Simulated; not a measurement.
# SnGe: zone-centre modes as displacements

SnGe (space group Pmma, No. 51). The arrows show how the atoms move in one of the vibrations at the zone centre; half a period later all arrows turn round. Modes computed with LDA by linear response, at the computed lattice constants.

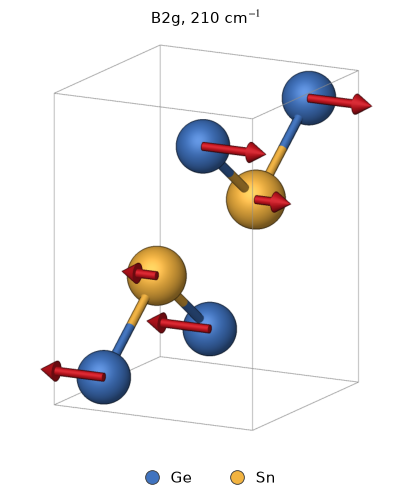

The B2g mode at 210 cm⁻¹: Ge has 66 % of the kinetic energy.

The structure was drawn up for calculations; no measured crystal of this kind stands behind it.

Run time: 34 s on 4 threads of Arm Neoverse V1, shared host (DFPT phonons, LDA, SnGe, 4 atoms, k-mesh 8×8×5, cutoff 420 eV).
